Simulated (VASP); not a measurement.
# How SCF solver and precision settings change a VASP run on InPd

Aim: find what the SCF solver and precision settings change for InPd, and what they cost. The series runs use PBE. The SCF solver tried: ALGO = Normal; ALGO = Fast; ALGO = VeryFast; ALGO = All; ALGO = Damped; AMIX = 0.1, BMIX = 0.01; AMIX = 0.8; IMIX = 1, AMIX = 0.2. The precision settings tried: PREC = Low; PREC = Medium; PREC = Normal; PREC = Single; PREC = Accurate; LREAL = Auto; ADDGRID = .TRUE.; LASPH = .FALSE.. The start is a computed cell from the Materials Project.

Calculated with VASP 6.6.1; PBE; plane waves and PAW (In_d, Pd).

### 1. Starting point

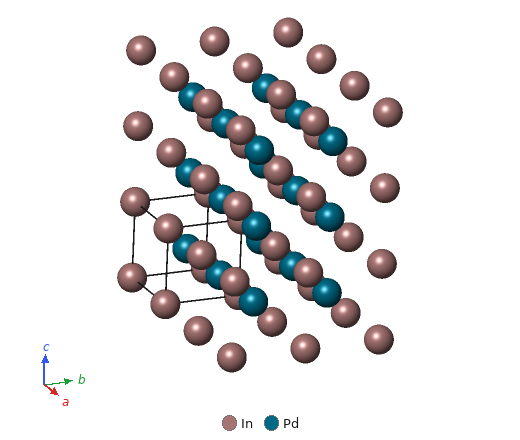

The starting structure, seen slightly off an axis (indium brown, palladium blue). 3×2×3 cells are drawn. Some periodic images of atoms are drawn too.

Coordinates:

```cif
data_structure
_symmetry_space_group_name_H-M 'P 1'
_symmetry_Int_Tables_number 1
_cell_length_a 3.2719
_cell_length_b 3.2719
_cell_length_c 3.2719
_cell_angle_alpha 90.000
_cell_angle_beta 90.000
_cell_angle_gamma 90.000
_cell_volume 35.03
loop_
_atom_site_label
_atom_site_type_symbol
_atom_site_fract_x
_atom_site_fract_y
_atom_site_fract_z
_atom_site_occupancy
In1 In 0.00000 0.00000 0.00000 1
Pd2 Pd 0.50000 0.50000 0.50000 1
```

### 2. SCF solver: ALGO = Normal

All solvers should reach one answer; they differ in cycles and robustness. PBE, the usual starting point, adds the gradient of the density.

INCAR reads:

```
SYSTEM = InPd
PREC = Accurate
ENCUT = 400
EDIFF = 1E-06
NELM = 100
ISMEAR = -1
SIGMA = 0.05
LREAL = .FALSE.
ALGO = Normal
GGA = PE
NBANDS = 17
LASPH = .TRUE.
LORBIT = 11
LWAVE = .FALSE.
LCHARG = .FALSE.
KPAR = 2
ISIF = 2
```

POSCAR reads:

```
InPd
1.0
    3.2718847800      0.0000000000      0.0000000000
    0.0000000000      3.2718847800      0.0000000000
    0.0000000000      0.0000000000      3.2718847800
In Pd
1 1
Direct
    0.0000000000      0.0000000000      0.0000000000
    0.5000000000      0.5000000000      0.5000000000
```

KPOINTS reads:

```
Automatic mesh
0
Gamma
6 6 6
0 0 0
```

Potentials, in the order of the species: In_d and Pd (PBE family, release 64).

On the command line:

```bash
mpirun -np 2 vasp_std
```

The program printed:

```text
[banner, memory and clock lines left out]
running    2 mpi-ranks, on    1 nodes
 distrk:  each k-point on    1 cores,    2 groups
 distr:  one band on    1 cores,    1 groups

 POSCAR found type information on POSCAR InPd
 POSCAR found :  2 types and       2 ions
 LDA part: xc-table for (Slater+PW92), standard interpolation
 POSCAR, INCAR and KPOINTS ok, starting setup
 FFT: planning ... GRIDC
 FFT: planning ... GRID_SOFT
 FFT: planning ... GRID
 WAVECAR not read
 entering main loop
       N       E                     dE             d eps       ncg     rms          rms(c)
DAV:   1     0.147650630084E+03    0.14765E+03   -0.95924E+03   704   0.146E+03
DAV:   2    -0.141794644421E+01   -0.14907E+03   -0.14430E+03   698   0.341E+02
DAV:   3    -0.875921860626E+01   -0.73413E+01   -0.72951E+01   768   0.845E+01
DAV:   4    -0.891382882969E+01   -0.15461E+00   -0.15454E+00   861   0.107E+01
DAV:   5    -0.891947352284E+01   -0.56447E-02   -0.56445E-02   935   0.194E+00    0.646E+00
DAV:   6    -0.874964045369E+01    0.16983E+00   -0.41186E-01   773   0.873E+00    0.308E+00
DAV:   7    -0.871629959122E+01    0.33341E-01   -0.62032E-02   878   0.462E+00    0.145E+00
DAV:   8    -0.870891589030E+01    0.73837E-02   -0.21792E-02   767   0.137E+00    0.374E-01
DAV:   9    -0.870819735419E+01    0.71854E-03   -0.17973E-03   878   0.701E-01    0.645E-02
DAV:  10    -0.870820043730E+01   -0.30831E-05   -0.40783E-05   925   0.936E-02    0.240E-02
DAV:  11    -0.870820187074E+01   -0.14334E-05   -0.39129E-06   726   0.193E-02    0.436E-03
DAV:  12    -0.870820230810E+01   -0.43737E-06   -0.33360E-07   425   0.577E-03
   1 F= -.87082023E+01 E0= -.87051455E+01  d E =-.611352E-02
```

Run time: 3.4 s. Hardware: 2 MPI ranks of Intel Xeon 6975P-C (Granite Rapids), shared host; peak memory 0.24 GiB; 5.2 s of CPU time.

The logs omit lines about the potential files and the build; timing stands in the text.

Parts of OUTCAR (step 2):

```text
ion  position               nearest neighbor table
   1  0.000  0.000  0.000-   2 2.83   2 2.83   2 2.83   2 2.83   2 2.83   2 2.83   2 2.83   2 2.83

  LATTYP: Found a simple cubic cell.
 ALAT       =     3.2718847800

 Subroutine GETGRP returns: Found 48 space group operations
 (whereof 48 operations were pure point group operations)

The static configuration has the point symmetry O_h .

 Found     20 irreducible k-points:

   k-points           NKPTS =     20   k-points in BZ     NKDIM =     20   number of bands    NBANDS=     17

   dimension x,y,z NGX =    24 NGY =   24 NGZ =   24
   dimension x,y,z NGXF=    48 NGYF=   48 NGZF=   48

   ENCUT  =  400.0 eV  29.40 Ry    5.42 a.u.   5.34  5.34  5.34*2*pi/ulx,y,z

   NELECT =      23.0000    total number of electrons

 k-points in reciprocal lattice and weights: Automatic mesh
   0.00000000  0.00000000  0.00000000       0.005
   0.16666667  0.00000000  0.00000000       0.028
   0.33333333  0.00000000  0.00000000       0.028
   0.50000000  0.00000000  0.00000000       0.014
   0.16666667  0.16666667  0.00000000       0.056
   0.33333333  0.16666667  0.00000000       0.111
   0.50000000  0.16666667  0.00000000       0.056
   0.33333333  0.33333333  0.00000000       0.056
   0.50000000  0.33333333  0.00000000       0.056
[...]
0.50000000  0.50000000  0.33333333       0.028
   0.50000000  0.50000000  0.50000000       0.005

 average (electrostatic) potential at core
       1 -90.9116       2 -70.2838

 E-fermi :  10.5238

 k-point     1 :       0.0000    0.0000    0.0000
  band No.  band energies     occupation
    ...
      7       6.6479      2.00000
      8       6.6479      2.00000
      9       8.1871      2.00000
     10       8.1871      2.00000
     11       8.1871      2.00000
     12      14.7189      0.00000
     13      14.7189      0.00000
     14      14.7189      0.00000
     15      19.9271      0.00000
     16      21.0709      0.00000
    ...

 k-point     2 :       0.1667    0.0000    0.0000
  band No.  band energies     occupation
    ...
      7       6.6518      2.00000
      8       6.6931      2.00000
      9       7.8949      2.00000
     10       7.8949      2.00000
     11       8.1681      2.00000
     12      12.4310      0.00000
     13      15.5628      0.00000
     14      15.5628      0.00000
     15      20.4087      0.00000
     16      20.9192      0.00000
    ...

 k-point     3 :       0.3333    0.0000    0.0000
  band No.  band energies     occupation
    ...
      8       6.6598      2.00000
      9       7.4133      2.00000
     10       7.4133      2.00000
     11       8.1309      2.00000
     12       9.9227      1.99999
     13      17.6799      0.00000
     14      17.6799      0.00000
     15      20.5779      0.00000
     16      20.6777      0.00000
     17      23.9562      0.00000

  Total        0.8227116      0.8227116      0.8227116     -0.0000000     -0.0000000     -0.0000000
  in kB       37.6325987     37.6325987     37.6325987     -0.0000000     -0.0000000     -0.0000000
  external PRESSURE =      37.6325987 kB  Pullay stress =       0.0000000 kB

  energy-cutoff  :      400.00
  volume of cell :       35.03
      direct lattice vectors                 reciprocal lattice vectors
     3.271884780  0.000000000  0.000000000     0.305634234  0.000000000  0.000000000
     0.000000000  3.271884780  0.000000000     0.000000000  0.305634234  0.000000000
     0.000000000  0.000000000  3.271884780     0.000000000  0.000000000  0.305634234

 POSITION                                       TOTAL-FORCE (eV/Angst)
 -----------------------------------------------------------------------------------
      0.00000      0.00000      0.00000         0.000000      0.000000      0.000000
      1.63594      1.63594      1.63594         0.000000      0.000000      0.000000
 -----------------------------------------------------------------------------------
    total drift:                                0.000000      0.000000     -0.000000

  FREE ENERGIE OF THE ION-ELECTRON SYSTEM (eV)
  ---------------------------------------------------
  free  energy   TOTEN  =        -8.7082023081 eV

  energy  without entropy=       -8.7020887853  energy(sigma->0) =       -8.70514555

 total charge
# of ion       s       p       d       tot
------------------------------------------
    1        0.815   0.738   9.898  11.450
    2        0.421   0.421   8.645   9.487
--------------------------------------------------
tot          1.236   1.159  18.543  20.937

[... 3 further parts left out ...]
```

This run has no spin polarisation. Its electron count is odd, so without a moment it is a metal by construction. The k-mesh is coarse for a metal.

Numbers from this step:

| Property | Result |
| --- | --- |
| SCF cycles | 12 |
| electrons | 23 |
| bands | 17 |
| irreducible k-points | 20 |
| symmetry operations | 48 |
| free energy (TOTEN) | -8.708 eV |
| energy at zero smearing | -8.705 eV |
| Fermi energy | 10.52 eV |
| pressure | 3.763 GPa |
| metallic | yes |

The series starts at -4.3526 eV an atom and 3.76 GPa, after 12 cycles in 3.4 s.

### 3. SCF solver: ALGO = Fast

Edit INCAR of step 2 so:

```diff
@@ -8,3 +8,3 @@
 LREAL = .FALSE.
-ALGO = Normal
+ALGO = Fast
 GGA = PE
```

POSCAR is that of step 2.

KPOINTS is that of step 2.

On the command line:

```bash
mpirun -np 2 vasp_std
```

The program printed:

```text
[... set-up lines as in an earlier step ...]
 entering main loop
       N       E                     dE             d eps       ncg     rms          rms(c)
[... 5 cycles as in an earlier step ...]
RMM:   6    -0.874908617482E+01    0.17039E+00   -0.30849E-01   759   0.635E+00    0.325E+00
RMM:   7    -0.871506732375E+01    0.34019E-01   -0.53828E-02   804   0.250E+00    0.137E+00
RMM:   8    -0.870865231617E+01    0.64150E-02   -0.17631E-02   834   0.128E+00    0.351E-01
RMM:   9    -0.870811611522E+01    0.53620E-03   -0.36519E-03   916   0.104E+00    0.111E-01
[...]
RMM:  17    -0.870820462205E+01    0.65548E-05   -0.89024E-06   799   0.413E-02    0.476E-02
RMM:  18    -0.870820224573E+01    0.23763E-05   -0.11724E-05   811   0.427E-02    0.115E-03
RMM:  19    -0.870820208336E+01    0.16237E-06   -0.55354E-07   405   0.778E-03
   1 F= -.87082021E+01 E0= -.87051452E+01  d E =-.611385E-02
```

Wall time 5.4 s (2 MPI ranks); peak memory 0.24 GiB; 8.5 s of CPU time.

OUTCAR, selected parts (step 3):

```text
  Total        0.8253701      0.8253701      0.8253701     -0.0000000     -0.0000000      0.0000000
  in kB       37.7542054     37.7542054     37.7542054     -0.0000000     -0.0000000      0.0000000
  external PRESSURE =      37.7542054 kB  Pullay stress =       0.0000000 kB

  FREE ENERGIE OF THE ION-ELECTRON SYSTEM (eV)
  ---------------------------------------------------
  free  energy   TOTEN  =        -8.7082020834 eV

  energy  without entropy=       -8.7020882287  energy(sigma->0) =       -8.70514516

[... 3 parts as in an earlier step ...]

[... 1 further part left out ...]
[key lines of the parts left out:]
E-fermi :  10.5238
```

Against the first of the series the energy stays within 0.01 meV an atom; the pressure moves by +0.01 GPa, after 19 cycles in 5.4 s.

### 4. SCF solver: ALGO = VeryFast

Edit INCAR of step 3 so:

```diff
@@ -8,3 +8,3 @@
 LREAL = .FALSE.
-ALGO = Fast
+ALGO = VeryFast
 GGA = PE
```

POSCAR is that of step 3.

KPOINTS is that of step 3.

On the command line:

```bash
mpirun -np 2 vasp_std
```

The program printed:

```text
[... set-up lines as in an earlier step ...]
 entering main loop
       N       E                     dE             d eps       ncg     rms          rms(c)
RMM:   1     0.846479879999E+02    0.84648E+02   -0.82514E+03   340   0.135E+03
RMM:   2     0.799805555012E+01   -0.76650E+02   -0.19000E+03   340   0.295E+02
RMM:   3    -0.153420339617E+01   -0.95323E+01   -0.23923E+02   340   0.125E+02
RMM:   4    -0.900845171907E+01   -0.74742E+01   -0.81138E+01   340   0.885E+01
[...]
RMM:  19    -0.870820396529E+01   -0.15539E-04   -0.14122E-04  1101   0.112E-01    0.200E-02
RMM:  20    -0.870820194170E+01    0.20236E-05   -0.23386E-05   866   0.526E-02    0.180E-02
RMM:  21    -0.870820234743E+01   -0.40573E-06   -0.97413E-06   868   0.288E-02
   1 F= -.87082023E+01 E0= -.87051448E+01  d E =-.611504E-02
```

Run time: 4.2 s. Hardware: 2 MPI ranks; peak memory 0.23 GiB; 6.6 s of CPU time.

OUTCAR, selected parts (step 4):

```text
  Total        0.8149883      0.8149883      0.8149883     -0.0000000      0.0000000     -0.0000000
  in kB       37.2793190     37.2793190     37.2793190     -0.0000000      0.0000000     -0.0000000
  external PRESSURE =      37.2793190 kB  Pullay stress =       0.0000000 kB

  FREE ENERGIE OF THE ION-ELECTRON SYSTEM (eV)
  ---------------------------------------------------
  free  energy   TOTEN  =        -8.7082023474 eV

  energy  without entropy=       -8.7020873097  energy(sigma->0) =       -8.70514483

[... 3 parts as in an earlier step ...]

[... 1 further part left out ...]
[key lines of the parts left out:]
E-fermi :  10.5237
```

Against the first of the series the energy stays within 0.01 meV an atom; the pressure moves by -0.04 GPa, after 21 cycles in 4.2 s.

### 5. SCF solver: ALGO = All

Edit INCAR of step 4 so:

```diff
@@ -8,3 +8,3 @@
 LREAL = .FALSE.
-ALGO = VeryFast
+ALGO = All
 GGA = PE
```

POSCAR is that of step 4.

KPOINTS is that of step 4.

On the command line:

```bash
mpirun -np 2 vasp_std
```

The program printed:

```text
[... set-up lines as in an earlier step ...]
 entering main loop
       N       E                     dE             d eps       ncg     rms           ort
DAV:   1     0.147650630084E+03    0.14765E+03   -0.10189E+04   340   0.170E+03
DAV:   2    -0.141794644421E+01   -0.14907E+03   -0.14430E+03   340   0.341E+02
DAV:   3    -0.875921860626E+01   -0.73413E+01   -0.72951E+01   340   0.845E+01
DAV:   4    -0.891382882969E+01   -0.15461E+00   -0.15454E+00   340   0.107E+01
DAV:   5    -0.891947352284E+01   -0.56447E-02   -0.56445E-02   340   0.194E+00
SDA:   6    -0.851757483618E+01    0.40190E+00   -0.56445E-02   340   0.111E+01   0.000E+00
 gam= 0.000 g(H,U,f)=  0.865E+00 0.244E+00 0.435E-02 ort(H,U,f) = 0.000E+00 0.000E+00 0.000E+00
 gam= 0.000 trial= 0.400  step=  0.2833 mean=  0.4000
CGA:   7    -0.867514904036E+01   -0.15757E+00   -0.15779E+00   340   0.100E+00  -0.118E-02
 gam= 0.090 g(H,U,f)=  0.719E-01 0.275E-01 0.600E-03 ort(H,U,f) =-0.803E-01 0.781E-01 0.982E-03
 gam= 0.090 trial= 0.388  step=  0.4069 mean=  0.3883
[...]
gam= 0.229 trial= 0.435  step=  0.5326 mean=  0.4347
CGA:  12    -0.870817992250E+01   -0.15952E-03   -0.15955E-03   340   0.506E-04  -0.680E-06
 gam= 0.086 g(H,U,f)=  0.488E-04 0.173E-05 0.115E-06 ort(H,U,f) =-0.160E-04 0.146E-04 0.753E-06
 gam= 0.086 trial= 0.444  step=  0.6084 mean=  0.4445
CGA:  13    -0.870819451186E+01   -0.14589E-04   -0.15375E-04   340   0.297E-04  -0.957E-05
 gam= 0.586 g(H,U,f)=  0.279E-04 0.169E-05 0.404E-07 ort(H,U,f) =-0.879E-05-0.854E-06 0.765E-07
 gam= 0.586 trial= 0.461  step=  0.4393 mean=  0.4609
CGA:  14    -0.870819975808E+01   -0.52462E-05   -0.52851E-05   340   0.667E-05   0.360E-05
 gam= 0.225 g(H,U,f)=  0.541E-05 0.123E-05 0.315E-07 ort(H,U,f) = 0.256E-05 0.968E-06 0.714E-07
 gam= 0.225 trial= 0.459  step=  0.2870 mean=  0.4587
SDA:  15    -0.870820064817E+01   -0.89009E-06   -0.10734E-05   340   0.194E-05   0.214E-05
 gam= 0.000 g(H,U,f)=  0.177E-05 0.162E-06 0.467E-08 ort(H,U,f) = 0.159E-05 0.526E-06 0.185E-07
 gam= 0.000 trial= 0.442  step=  1.2762 mean=  0.4415
SDA:  16    -0.870820142143E+01   -0.77326E-06   -0.12364E-05   340   0.422E-05  -0.111E-05
 gam= 0.000 g(H,U,f)=  0.368E-05 0.519E-06 0.197E-07 ort(H,U,f) =-0.953E-06-0.148E-06-0.799E-08
 gam= 0.000 trial= 0.525  step=  0.2836 mean=  0.5250
 final diagonalization occupied
   1 F= -.87082014E+01 E0= -.87051444E+01  d E =-.611410E-02
```

Run time: 4.6 s. Hardware: 2 MPI ranks; peak memory 0.24 GiB.

OUTCAR, selected parts (step 5):

```text
  Total        0.8328471      0.8328471      0.8328471      0.0000000     -0.0000000     -0.0000000
  in kB       38.0962187     38.0962187     38.0962187      0.0000000     -0.0000000     -0.0000000
  external PRESSURE =      38.0962187 kB  Pullay stress =       0.0000000 kB

  FREE ENERGIE OF THE ION-ELECTRON SYSTEM (eV)
  ---------------------------------------------------
  free  energy   TOTEN  =        -8.7082014214 eV

  energy  without entropy=       -8.7020873245  energy(sigma->0) =       -8.70514437

[... 3 parts as in an earlier step ...]

[... 1 further part left out ...]
[key lines of the parts left out:]
E-fermi :  10.5237
```

Against the first of the series the energy stays within 0.01 meV an atom; the pressure moves by +0.05 GPa, after 16 cycles in 4.6 s.

### 6. SCF solver: ALGO = Damped

Edit INCAR of step 5 so:

```diff
@@ -8,3 +8,3 @@
 LREAL = .FALSE.
-ALGO = All
+ALGO = Damped
 GGA = PE
```

POSCAR is that of step 5.

KPOINTS is that of step 5.

On the command line:

```bash
mpirun -np 2 vasp_std
```

The program printed:

```text
[... set-up lines as in an earlier step ...]
 entering main loop
       N       E                     dE             d eps       ncg     rms           ort
DAV:   1     0.224146974348E+03    0.22415E+03   -0.93653E+03   340   0.170E+03
DAV:   2     0.544835421719E+02   -0.16966E+03   -0.16396E+03   340   0.402E+02
DAV:   3     0.297189899422E+01   -0.51512E+02   -0.50232E+02   340   0.201E+02
DAV:   4    -0.615042378839E+01   -0.91223E+01   -0.90506E+01   340   0.947E+01
[...]
DMP:  21    -0.870819848389E+01   -0.32249E-05   -0.21652E-05   340   0.303E-05   0.623E-05
DMP:  22    -0.870820019105E+01   -0.17072E-05   -0.12347E-05   340   0.179E-05   0.339E-05
DMP:  23    -0.870820111631E+01   -0.92526E-06   -0.65551E-06   340   0.885E-06   0.197E-05
 final diagonalization occupied
   1 F= -.87082011E+01 E0= -.87051443E+01  d E =-.611369E-02
```

Elapsed: 4.6 s, on 2 MPI ranks; peak memory 0.25 GiB.

Parts of OUTCAR (step 6):

```text
  Total        0.8289843      0.8289843      0.8289843      0.0000000      0.0000000     -0.0000000
  in kB       37.9195265     37.9195265     37.9195265      0.0000000      0.0000000     -0.0000000
  external PRESSURE =      37.9195265 kB  Pullay stress =       0.0000000 kB

  FREE ENERGIE OF THE ION-ELECTRON SYSTEM (eV)
  ---------------------------------------------------
  free  energy   TOTEN  =        -8.7082011163 eV

  energy  without entropy=       -8.7020874290  energy(sigma->0) =       -8.70514427

[... 3 parts as in an earlier step ...]

[... 1 further part left out ...]
[key lines of the parts left out:]
E-fermi :  10.5238
```

Against the first of the series the energy stays within 0.01 meV an atom; the pressure moves by +0.03 GPa, after 23 cycles in 4.6 s.

### 7. SCF solver: AMIX = 0.1, BMIX = 0.01

Edit INCAR of step 6 so:

```diff
@@ -8,3 +8,3 @@
 LREAL = .FALSE.
-ALGO = Damped
+ALGO = Normal
 GGA = PE
@@ -17 +17,3 @@
 ISIF = 2
+AMIX = 0.1
+BMIX = 0.01
```

POSCAR is that of step 6.

KPOINTS is that of step 6.

On the command line:

```bash
mpirun -np 2 vasp_std
```

The program printed:

```text
[... set-up lines as in an earlier step ...]
 entering main loop
       N       E                     dE             d eps       ncg     rms          rms(c)
[... 5 cycles as in an earlier step ...]
DAV:   6    -0.884797590395E+01    0.71498E-01   -0.34051E-02   837   0.251E+00    0.550E+00
DAV:   7    -0.872587546658E+01    0.12210E+00   -0.37673E-01   789   0.923E+00    0.229E+00
DAV:   8    -0.871334015861E+01    0.12535E-01   -0.38771E-02   868   0.359E+00    0.898E-01
DAV:   9    -0.870987151391E+01    0.34686E-02   -0.65710E-03   889   0.129E+00    0.659E-01
DAV:  10    -0.870822413818E+01    0.16474E-02   -0.44410E-03   868   0.133E+00    0.216E-01
DAV:  11    -0.870820592352E+01    0.18215E-04   -0.13244E-04   986   0.141E-01    0.101E-01
DAV:  12    -0.870819803678E+01    0.78867E-05   -0.58123E-06   815   0.306E-02    0.874E-02
DAV:  13    -0.870820296772E+01   -0.49309E-05   -0.16714E-05   697   0.358E-02    0.145E-02
DAV:  14    -0.870820288843E+01    0.79297E-07   -0.37050E-07   449   0.540E-03
   1 F= -.87082029E+01 E0= -.87051463E+01  d E =-.611309E-02
```

Run time: 3.2 s. Hardware: 2 MPI ranks; peak memory 0.25 GiB.

From OUTCAR (step 7):

```text
  Total        0.8207768      0.8207768      0.8207768      0.0000000     -0.0000000      0.0000000
  in kB       37.5440946     37.5440946     37.5440946      0.0000000     -0.0000000      0.0000000
  external PRESSURE =      37.5440946 kB  Pullay stress =       0.0000000 kB

  FREE ENERGIE OF THE ION-ELECTRON SYSTEM (eV)
  ---------------------------------------------------
  free  energy   TOTEN  =        -8.7082028884 eV

  energy  without entropy=       -8.7020897993  energy(sigma->0) =       -8.70514634

[... 3 parts as in an earlier step ...]

[... 1 further part left out ...]
[key lines of the parts left out:]
E-fermi :  10.5238
```

Against the first of the series the energy stays within 0.01 meV an atom; the pressure moves by -0.01 GPa, after 14 cycles in 3.2 s.

(Continued in part 2 of 3.)

[Lines on the potential files, build, host, timing and source positions are cut from VASP's logs without a mark.]

[Logs are printed without paths, hosts, clocks, repeated set-up lines and the standing remarks that a program may print on its own settings, such as how far it seeks lower states.]

[Hosts, paths, dates, database ids (printed as entryN), source tags and the programs' standing remarks are cut or masked in the printed files.]

[A measured line is paired with the nearest computed mode of its activity, which favours agreement.]

[In band tables of VASP the shares of atoms and orbitals are scaled to a sum of 1 inside the atoms' spheres.]
